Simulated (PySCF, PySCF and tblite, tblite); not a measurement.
# C₆H₈F₂O: conformers and averaged spectra, part 2 of 2

PySCF and tblite. Atoms count from 0. The steps go on from the part before.

### 7 Averages: properties at PBE0/pcSseg-1 in water

What the job is given:

```
{"job": {"study": "conf", "smiles": "FC(F)[C@@]12CCO[C@@H]1C2", "search": {"seed": 9693, "n_embed": 90, "ff_keep": 18, "window": 3.0, "nmax": 8, "temps": [250, 273.15, 298.15, 323.15, 373.15], "t_ref": 298.15, "order": 0.001}, "level": {"nmr": {"xc": "PBE0", "basis": "pcSseg-1", "solvent": "water"}}, "kind": "conf"}, "charge": 0, "multiplicity": 1}
F     -0.865926     2.613269    -0.390626
C     -1.015991     1.584298     0.486172
F     -0.477644     2.019565     1.653915
C     -0.330718     0.346987    -0.007865
C      1.177597     0.375544    -0.178320
C      1.567673    -1.107783    -0.026618
O      0.523010    -1.760266     0.682462
C     -0.645253    -1.032861     0.504759
C     -1.071559    -0.638089    -0.881124
H     -2.096092     1.442179     0.648208
H      1.487016     0.774638    -1.143400
H      1.616901     0.984512     0.613258
H      1.693253    -1.577720    -1.010040
H      2.486468    -1.250553     0.544416
H     -1.374490    -1.245346     1.272205
H     -0.556678    -1.050073    -1.733866
H     -2.124564    -0.466271    -1.043445
```

The log of the run:

```text
conformer  sym    E(xTB)   E(DFT)   G(298.15 K)  weight  dipole/D
    1     C1      0.000    0.000    0.000   0.4740    1.902
    2     C1      0.073    0.123    0.131   0.3798    2.351
    3     C1      0.379    0.672    0.697   0.1462    3.574

mean shielding (ppm) by class
class atoms           250 K   273.15 K   298.15 K   323.15 K   373.15 K
  0 F  0            314.716    314.843    314.965    315.073    315.253
  1 C  1             62.229     62.272     62.312     62.349      62.41
  2 F  2            315.128    315.242    315.354    315.455    315.629
  3 C  3            154.191    154.197    154.203    154.209    154.217
  4 C  4            156.511     156.47    156.433      156.4    156.347
  5 C  5            117.005    117.013    117.021    117.028     117.04
  6 O  6            296.253     296.23    296.208     296.19    296.159
  7 C  7            121.738    121.755    121.771    121.787    121.815
  8 C  8            174.474    174.479    174.484    174.486    174.489
  9 H  9             25.293     25.283     25.274     25.266     25.252
 10 H  10            29.595     29.594     29.593     29.593     29.592
 11 H  11             29.24     29.242     29.244     29.246     29.249
 12 H  12            27.764     27.764     27.764     27.764     27.765
 13 H  13            27.299     27.299       27.3       27.3     27.301
 14 H  14            27.636     27.634     27.633     27.631     27.628
 15 H  15            30.429      30.43      30.43      30.43      30.43
 16 H  16            30.792     30.792     30.792     30.792     30.792
```

Run time: 2.5 min. Hardware: 1 thread of Intel Xeon at 2.70GHz, shared host. This counts the runs that the step sums up.

The search (ETKDG, MMFF94s, GFN2-xTB) embedded 90 structures, kept 6 distinct ones after the force field and 3 after xTB; 3 were carried on (window 3.0 kcal/mol at the search's own energies). Energies: PBE0/pcSseg-1 in water with D3(BJ).

The conformers at 298 K:

```csv
no.,group,mirror pair,ΔE xTB,ΔE DFT,ΔG,weight (%),μ (D),F0–C1–C3–C4 (°),"A, B, C (GHz)"
1,C1,no,0.00,0.00,0.00,47.4,1.90,63,"3.07, 1.19, 1.14"
2,C1,no,0.07,0.12,0.13,38.0,2.35,-166,"3.30, 1.22, 1.05"
3,C1,no,0.38,0.67,0.70,14.6,3.57,-60,"3.05, 1.28, 1.11"
```

Energies in kcal/mol. ΔG holds xTB vibrations and rotation, symmetry numbers and mirror pairs.

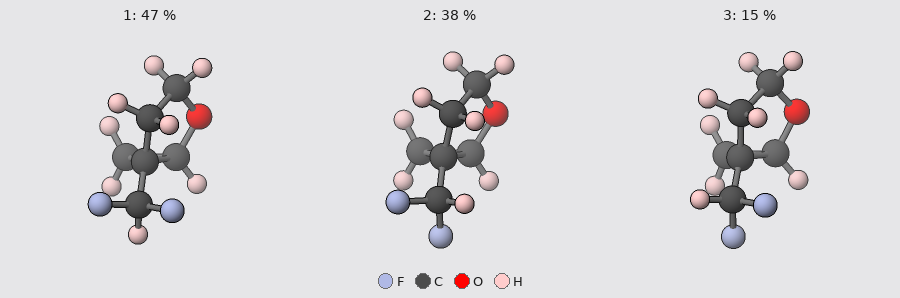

Conformers, most populated first.

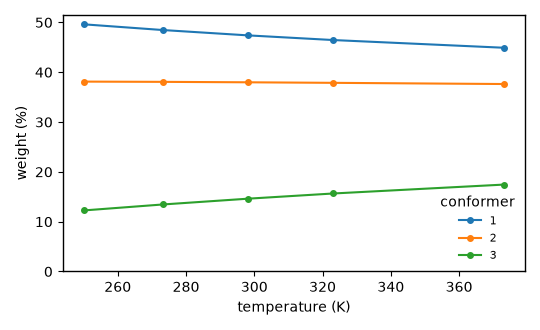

Weights against temperature.

How the weights hang on the way they are made:

```csv
scheme,1,2,3,mean μ (D)
DFT free energy,47,38,15,2.32
"DFT energy, symmetry counted",47,38,15,2.33
DFT energy alone,47,38,15,2.33
"xTB energy, symmetry counted",41,37,22,2.43
xTB free energy,42,37,21,2.42
lowest conformer only,100,0,0,1.90
equal weights,33,33,33,2.61
conformers found from three starts alone,0,100,0,2.35
```

Shifts against references run at the same level (19F CFCl3 174.8, 17O H2O 344.3, 13C TMS 187.9, 1H TMS 31.69 ppm of shielding), by class of atoms, at 298 K:

```csv
atoms,environment,no. 1,no. 2,no. 3,average
C1,sp3 CH bonded to 2 F,126.5,125.4,122.9,125.6
C5,sp3 CH2 bonded to O,70.8,71.2,70.2,70.9
C7,three-membered-ring carbon,65.6,67.5,64.3,66.1
C3,three-membered-ring carbon,34.2,33.1,33.6,33.7
C4,sp3 CH2 in a ring,29.2,33.7,32.8,31.5
C8,three-membered-ring carbon,14.6,11.6,14.1,13.4
H9,hydrogen on an sp3 CH bonded to 2 F,6.02,6.74,6.87,6.42
H13,hydrogen on an sp3 CH2 bonded to O,4.39,4.41,4.35,4.39
H14,hydrogen on a three-membered-ring carbon,4.04,4.03,4.19,4.06
H12,hydrogen on an sp3 CH2 bonded to O,3.92,3.95,3.90,3.93
H11,hydrogen on an sp3 CH2 in a ring,2.57,2.33,2.37,2.45
H10,hydrogen on an sp3 CH2 in a ring,2.05,2.14,2.13,2.10
H15,hydrogen on a three-membered-ring carbon,1.28,1.24,1.26,1.26
H16,hydrogen on a three-membered-ring carbon,0.82,1.03,0.83,0.90
F0,fluorine of a CF2 group,-136.4,-142.2,-147.3,-140.2
F2,fluorine of a CF2 group,-140.0,-138.0,-149.4,-140.6
O6,ether oxygen,46.8,49.5,48.9,48.1
```

Effective distances for nuclear Overhauser effects, ⟨r⁻⁶⟩^(−1/6) over all pairs of two classes (Å): H10···H11 1.77; H12···H13 1.78; H15···H16 1.81; H10···H12 2.36; H11···H13 2.40; H12···H15 2.41; H14···H16 2.55; H10···H15 2.81.

### 8 Shieldings, conformer 1: B97-D/pcSseg-1 in water

What the job is given:

```
{"job": {"xc": "B97-D", "basis": "pcSseg-1", "solvent": "water", "kind": "nmr", "pop": false}, "charge": 0, "multiplicity": 1}
F     -0.865926     2.613269    -0.390626
C     -1.015991     1.584298     0.486172
F     -0.477644     2.019565     1.653915
C     -0.330718     0.346987    -0.007865
C      1.177597     0.375544    -0.178320
C      1.567673    -1.107783    -0.026618
O      0.523010    -1.760266     0.682462
C     -0.645253    -1.032861     0.504759
C     -1.071559    -0.638089    -0.881124
H     -2.096092     1.442179     0.648208
H      1.487016     0.774638    -1.143400
H      1.616901     0.984512     0.613258
H      1.693253    -1.577720    -1.010040
H      2.486468    -1.250553     0.544416
H     -1.374490    -1.245346     1.272205
H     -0.556678    -1.050073    -1.733866
H     -2.124564    -0.466271    -1.043445
```

The log of the run:

```text
coarse grid: 14736 points
cycle   1  E = -507.7164426197  dE =  1.266e+00  |g| = 9.692e-01  |ddm| = 3.812e+00
cycle   2  E = -507.3959875946  dE =  3.205e-01  |g| = 1.696e+00  |ddm| = 2.111e+00
cycle   3  E = -507.8695022498  dE = -4.735e-01  |g| = 1.605e-01  |ddm| = 1.520e+00
cycle   4  E = -507.8743950503  dE = -4.893e-03  |g| = 7.027e-02  |ddm| = 2.062e-01
cycle   5  E = -507.8754701380  dE = -1.075e-03  |g| = 1.494e-02  |ddm| = 7.658e-02
cycle   6  E = -507.8755073157  dE = -3.718e-05  |g| = 6.548e-03  |ddm| = 1.659e-02
cycle   7  E = -507.8755149633  dE = -7.648e-06  |g| = 1.523e-03  |ddm| = 5.564e-03
final grid: 144640 points
cycle   8  E = -507.9461285837  dE = -1.277e-04  |g| = 2.460e-02  |ddm| = 6.106e-02
cycle   9  E = -507.9459412224  dE =  1.874e-04  |g| = 4.259e-02  |ddm| = 4.808e-02
cycle  10  E = -507.9462156865  dE = -2.745e-04  |g| = 1.808e-03  |ddm| = 3.254e-02
cycle  11  E = -507.9462163201  dE = -6.336e-07  |g| = 6.236e-04  |ddm| = 2.150e-03
cycle  12  E = -507.9462163993  dE = -7.928e-08  |g| = 1.694e-04  |ddm| = 7.145e-04
cycle  13  E = -507.9462164045  dE = -5.103e-09  |g| = 5.313e-05  |ddm| = 1.688e-04
cycle  14  E = -507.9462164050  dE = -5.124e-10  |g| = 1.192e-05  |ddm| = 5.308e-05
converged SCF energy = -507.9462164050

GIAO shielding tensors (ppm)
atom      isotropic    diamagn.    paramagn.     s11        s22        s33       span
  0 F      298.309     473.469    -175.159    190.227    333.470    371.232    181.004
  1 C       54.432     236.584    -182.152     30.058     65.483     67.754     37.696
  2 F      302.767     474.440    -171.672    186.172    333.847    388.283    202.110
  3 C      147.389     257.387    -109.997    104.474    135.410    202.284     97.810
  4 C      151.816     246.126     -94.310    126.612    161.741    167.095     40.483
  5 C      109.841     246.674    -136.833     61.282    102.031    166.208    104.926
  6 O      282.983     397.979    -114.996    190.818    320.011    338.119    147.301
  7 C      115.622     250.251    -134.629     64.442     96.383    186.040    121.598
  8 C      167.735     253.969     -86.233    147.385    168.936    186.886     39.501
  9 H       25.610      28.213      -2.604     23.017     24.253     29.560      6.543
 10 H       29.751      29.968      -0.217     25.871     27.089     36.293     10.422
 11 H       29.194      30.690      -1.495     23.917     28.393     35.274     11.357
 12 H       27.769      29.766      -1.997     23.370     25.822     34.113     10.743
 13 H       27.378      28.320      -0.941     22.478     26.043     33.615     11.137
 14 H       27.768      32.031      -4.263     22.523     26.541     34.240     11.718
 15 H       30.565      31.900      -1.335     24.566     30.064     37.066     12.500
 16 H       31.048      31.775      -0.727     25.900     27.066     40.177     14.276
```

Wall time 38 s (1 thread of Intel Xeon at 2.70GHz, shared host); peak memory 1 GiB.

In short: HOMO -5.51 eV, LUMO 1.15 eV; dipole 1.80 D.

### 9 Shieldings, conformer 2: B97-D/pcSseg-1 in water

What the job is given:

```
{"job": {"xc": "B97-D", "basis": "pcSseg-1", "solvent": "water", "kind": "nmr", "pop": false}, "charge": 0, "multiplicity": 1}
F      2.714768    -0.481715     0.277730
C      1.528856    -1.124856     0.406066
F      1.627802    -2.243100    -0.364181
C      0.385308    -0.260394    -0.037621
C     -1.022580    -0.683867     0.334424
C     -1.789580     0.655071     0.334407
O     -0.841974     1.692714     0.528508
C      0.393227     1.240808     0.077667
C      0.505835     0.597666    -1.274905
H      1.439458    -1.459563     1.452890
H     -1.455425    -1.390220    -0.372440
H     -1.020654    -1.138270     1.327063
H     -2.308743     0.800706    -0.620973
H     -2.522091     0.726900     1.140068
H      1.211888     1.810808     0.490330
H     -0.326724     0.633420    -1.958546
H      1.473632     0.635920    -1.750395
```

The log of the run:

```text
coarse grid: 14736 points
cycle   1  E = -507.7148577077  dE =  1.265e+00  |g| = 9.682e-01  |ddm| = 3.810e+00
cycle   2  E = -507.3927839185  dE =  3.221e-01  |g| = 1.696e+00  |ddm| = 2.080e+00
cycle   3  E = -507.8678020238  dE = -4.750e-01  |g| = 1.601e-01  |ddm| = 1.499e+00
cycle   4  E = -507.8726493331  dE = -4.847e-03  |g| = 7.092e-02  |ddm| = 2.075e-01
cycle   5  E = -507.8737469688  dE = -1.098e-03  |g| = 1.475e-02  |ddm| = 7.721e-02
cycle   6  E = -507.8737824656  dE = -3.550e-05  |g| = 6.681e-03  |ddm| = 1.636e-02
cycle   7  E = -507.8737904864  dE = -8.021e-06  |g| = 1.491e-03  |ddm| = 5.542e-03
final grid: 144640 points
cycle   8  E = -507.9457508160  dE = -1.384e-04  |g| = 2.430e-02  |ddm| = 6.249e-02
cycle   9  E = -507.9455661883  dE =  1.846e-04  |g| = 4.216e-02  |ddm| = 4.649e-02
cycle  10  E = -507.9458352490  dE = -2.691e-04  |g| = 1.870e-03  |ddm| = 3.169e-02
cycle  11  E = -507.9458359242  dE = -6.752e-07  |g| = 6.475e-04  |ddm| = 2.152e-03
cycle  12  E = -507.9458360083  dE = -8.413e-08  |g| = 1.639e-04  |ddm| = 7.129e-04
cycle  13  E = -507.9458360131  dE = -4.750e-09  |g| = 5.257e-05  |ddm| = 1.626e-04
cycle  14  E = -507.9458360136  dE = -5.133e-10  |g| = 1.067e-05  |ddm| = 5.185e-05
converged SCF energy = -507.9458360136

GIAO shielding tensors (ppm)
atom      isotropic    diamagn.    paramagn.     s11        s22        s33       span
  0 F      304.760     474.041    -169.282    193.500    331.938    388.841    195.341
  1 C       55.562     237.665    -182.103     32.392     64.748     69.546     37.154
  2 F      300.504     473.189    -172.685    191.095    335.246    375.171    184.076
  3 C      148.379     258.221    -109.842    105.257    137.895    201.985     96.729
  4 C      147.299     246.237     -98.939    122.724    153.182    165.990     43.267
  5 C      109.476     247.048    -137.573     60.671    102.323    165.433    104.761
  6 O      279.976     398.269    -118.294    191.672    313.895    334.360    142.688
  7 C      113.548     250.562    -137.015     61.788     93.909    184.946    123.157
  8 C      170.665     253.696     -83.031    155.606    169.706    186.683     31.077
  9 H       24.885      28.229      -3.344     22.859     23.371     28.426      5.567
 10 H       29.675      29.950      -0.275     25.878     27.107     36.040     10.162
 11 H       29.455      30.686      -1.231     24.549     27.531     36.284     11.736
 12 H       27.733      29.912      -2.179     23.448     25.682     34.070     10.622
 13 H       27.365      28.302      -0.937     22.484     25.921     33.690     11.205
 14 H       27.764      32.125      -4.361     22.009     27.491     33.792     11.782
 15 H       30.609      31.985      -1.376     24.459     29.845     37.524     13.065
 16 H       30.813      31.741      -0.927     25.272     28.087     39.082     13.810
```

Run time: 39 s. Hardware: 1 thread of Intel Xeon at 2.70GHz, shared host; peak memory 0.89 GiB.

Key values: HOMO -5.53 eV, LUMO 1.06 eV; dipole 2.25 D.

### 10 Shieldings, conformer 3: B97-D/pcSseg-1 in water

What the job is given:

```
{"job": {"xc": "B97-D", "basis": "pcSseg-1", "solvent": "water", "kind": "nmr", "pop": false}, "charge": 0, "multiplicity": 1}
F     -1.433154     1.028941     1.977086
C     -1.587524     0.933486     0.629968
F     -2.750149     0.267285     0.431921
C     -0.426192     0.214804     0.001082
C      0.953681     0.823526     0.165798
C      1.883295    -0.398699     0.019535
O      1.123651    -1.558684     0.319486
C     -0.216551    -1.272570     0.088460
C     -0.624993    -0.650774    -1.218896
H     -1.720999     1.959151     0.245374
H      1.178287     1.584482    -0.581043
H      1.037783     1.265139     1.160099
H      2.271268    -0.465962    -1.004933
H      2.729438    -0.374331     0.708354
H     -0.876337    -1.947762     0.611312
H      0.091594    -0.575969    -2.020923
H     -1.640097    -0.820033    -1.542591
```

The log of the run:

```text
coarse grid: 14736 points
cycle   1  E = -507.7148290405  dE =  1.269e+00  |g| = 9.670e-01  |ddm| = 3.814e+00
cycle   2  E = -507.3899063315  dE =  3.249e-01  |g| = 1.700e+00  |ddm| = 2.140e+00
cycle   3  E = -507.8673028057  dE = -4.774e-01  |g| = 1.630e-01  |ddm| = 1.567e+00
cycle   4  E = -507.8723450164  dE = -5.042e-03  |g| = 7.140e-02  |ddm| = 2.081e-01
cycle   5  E = -507.8734607460  dE = -1.116e-03  |g| = 1.455e-02  |ddm| = 7.689e-02
cycle   6  E = -507.8734954147  dE = -3.467e-05  |g| = 6.523e-03  |ddm| = 1.622e-02
cycle   7  E = -507.8735030612  dE = -7.646e-06  |g| = 1.502e-03  |ddm| = 5.263e-03
final grid: 144640 points
cycle   8  E = -507.9445484637  dE = -1.312e-04  |g| = 2.461e-02  |ddm| = 6.595e-02
cycle   9  E = -507.9443594860  dE =  1.890e-04  |g| = 4.268e-02  |ddm| = 4.674e-02
cycle  10  E = -507.9446356364  dE = -2.762e-04  |g| = 1.998e-03  |ddm| = 3.192e-02
cycle  11  E = -507.9446364022  dE = -7.657e-07  |g| = 6.854e-04  |ddm| = 2.347e-03
cycle  12  E = -507.9446364953  dE = -9.317e-08  |g| = 1.729e-04  |ddm| = 7.590e-04
cycle  13  E = -507.9446365006  dE = -5.225e-09  |g| = 6.130e-05  |ddm| = 1.707e-04
cycle  14  E = -507.9446365013  dE = -7.037e-10  |g| = 9.621e-06  |ddm| = 5.966e-05
converged SCF energy = -507.9446365013

GIAO shielding tensors (ppm)
atom      isotropic    diamagn.    paramagn.     s11        s22        s33       span
  0 F      310.560     474.533    -163.973    214.635    344.901    372.146    157.511
  1 C       57.883     236.477    -178.594     35.792     64.100     73.757     37.965
  2 F      312.384     473.694    -161.310    213.674    337.123    386.356    172.682
  3 C      147.912     258.426    -110.514    109.267    132.034    202.434     93.168
  4 C      148.101     246.548     -98.448    122.130    155.978    166.194     44.064
  5 C      110.484     246.763    -136.278     63.609    102.123    165.721    102.112
  6 O      280.601     398.122    -117.520    193.003    312.892    335.908    142.905
  7 C      116.837     250.170    -133.333     66.340     95.886    188.285    121.944
  8 C      168.190     253.696     -85.505    151.772    166.409    186.389     34.617
  9 H       24.722      27.378      -2.655     22.455     22.937     28.776      6.321
 10 H       29.680      29.954      -0.274     26.100     26.659     36.282     10.182
 11 H       29.394      30.792      -1.398     24.346     28.210     35.626     11.281
 12 H       27.789      29.844      -2.056     23.459     25.720     34.188     10.729
 13 H       27.418      28.312      -0.894     22.630     25.913     33.710     11.080
 14 H       27.610      31.994      -4.384     22.288     26.870     33.672     11.384
 15 H       30.587      31.962      -1.375     24.324     29.990     37.447     13.123
 16 H       31.004      31.887      -0.883     25.295     28.299     39.419     14.124
```

Run time: 46 s. Hardware: 1 thread of Intel Xeon at 2.70GHz, shared host; peak memory 0.83 GiB.

This run: HOMO -5.48 eV, LUMO 1.08 eV; dipole 3.39 D.

### 11 Averages: properties at B97-D/pcSseg-1 in water

The job, as its differences from that of step 7:

```diff
@@ -1,2 +1,2 @@
-{"job": {"study": "conf", "smiles": "FC(F)[C@@]12CCO[C@@H]1C2", "search": {"seed": 9693, "n_embed": 90, "ff_keep": 18, "window": 3.0, "nmax": 8, "temps": [250, 273.15, 298.15, 323.15, 373.15], "t_ref": 298.15, "order": 0.001}, "level": {"nmr": {"xc": "PBE0", "basis": "pcSseg-1", "solvent": "water"}}, "kind": "conf"}, "charge": 0, "multiplicity": 1}
+{"job": {"study": "conf", "smiles": "FC(F)[C@@]12CCO[C@@H]1C2", "search": {"seed": 9693, "n_embed": 90, "ff_keep": 18, "window": 3.0, "nmax": 8, "temps": [250, 273.15, 298.15, 323.15, 373.15], "t_ref": 298.15, "order": 0.001}, "level": {"nmr": {"xc": "B97-D", "basis": "pcSseg-1", "solvent": "water"}, "change": "B97-D/pcSseg-1; solvent water", "top": 4}, "kind": "conf"}, "charge": 0, "multiplicity": 1}
 F     -0.865926     2.613269    -0.390626
```

The log of the run:

```text
conformer  sym    E(xTB)   E(DFT)   G(298.15 K)  weight  dipole/D
    1     C1      0.000    0.000    0.000   0.5223    1.804
    2     C1      0.073    0.192    0.201   0.3723    2.255
    3     C1      0.379    0.923    0.948   0.1054    3.387

mean shielding (ppm) by class
class atoms           250 K   273.15 K   298.15 K   323.15 K   373.15 K
  0 F  0            301.685    301.845    302.002    302.142    302.384
  1 C  1              55.13     55.174     55.216     55.255     55.323
  2 F  2            302.723    302.829    302.938    303.041    303.226
  3 C  3            147.796    147.805    147.813     147.82     147.83
  4 C  4            149.851    149.795    149.743    149.697    149.622
  5 C  5            109.759    109.766    109.773    109.779    109.791
  6 O  6            281.682    281.646    281.612    281.583    281.535
  7 C  7            114.959    114.967    114.978    114.989    115.011
  8 C  8             168.85    168.863    168.874    168.882    168.893
  9 H  9             25.271     25.258     25.246     25.236     25.218
 10 H  10            29.717     29.716     29.715     29.714     29.713
 11 H  11            29.307      29.31     29.312     29.315     29.319
 12 H  12            27.757     27.757     27.758     27.758     27.758
 13 H  13            27.377     27.377     27.378     27.378     27.379
 14 H  14            27.754     27.752      27.75     27.748     27.745
 15 H  15            30.583     30.583     30.584     30.584     30.585
 16 H  16            30.958     30.957     30.956     30.955     30.954
```

Wall time 2 min (1 thread of Intel Xeon at 2.70GHz, shared host). This counts the runs that the step sums up.

Against the first level, at 298 K (shieldings, ppm; largest changes first):

```csv
atoms,PBE0/pcSseg-1 in water,B97-D/pcSseg-1 in water,change
O6,296.2,281.6,-14.6
F0,315.0,302.0,-13.0
F2,315.4,302.9,-12.4
C5,117.0,109.8,-7.2
C1,62.3,55.2,-7.1
C7,121.8,115.0,-6.8
C4,156.4,149.7,-6.7
C3,154.2,147.8,-6.4
C8,174.5,168.9,-5.6
H16,30.79,30.96,+0.16
```

Weights: from PBE0/pcSseg-1 in water energies 1: 47 %, 2: 38 %, 3: 15 %; from B97-D/pcSseg-1 in water energies 1: 52 %, 2: 37 %, 3: 11 % (with a dispersion term where the level has one and the same thermal terms, so they don't follow from the SCF energies alone). Times: 2.5 min and 2 min.

### 12 What came out

The summary covers parts 1 to 2.

```
                                    quantity                                                value
                                  conformers  3; the first in weight is no. 1 (C1), 47 % at 298 K
                     root-mean-square dipole                                               2.38 D
averaged 13C shifts (PBE0/pcSseg-1 in water)              125.6, 70.9, 66.1, 33.7, 31.5, 13.4 ppm
 averaged 1H shifts (PBE0/pcSseg-1 in water)   6.42, 4.39, 4.06, 3.93, 2.45, 2.10, 1.26, 0.90 ppm
averaged 19F shifts (PBE0/pcSseg-1 in water)                                   -140.2, -140.6 ppm
```

At 298 K conformer 1 holds 47 % of the ensemble (50 % at 250 K, 45 % at 373 K). Among conformers over 5 %, H9 differs by 0.85 ppm, while the average moves by 0.04 ppm from 250 to 373 K. Going from PBE0/pcSseg-1 in water to B97-D/pcSseg-1 in water moves O6 most, by 14.6 ppm of raw shielding; the energies behind both averages, dispersion terms included where typed, rank the same conformer first.
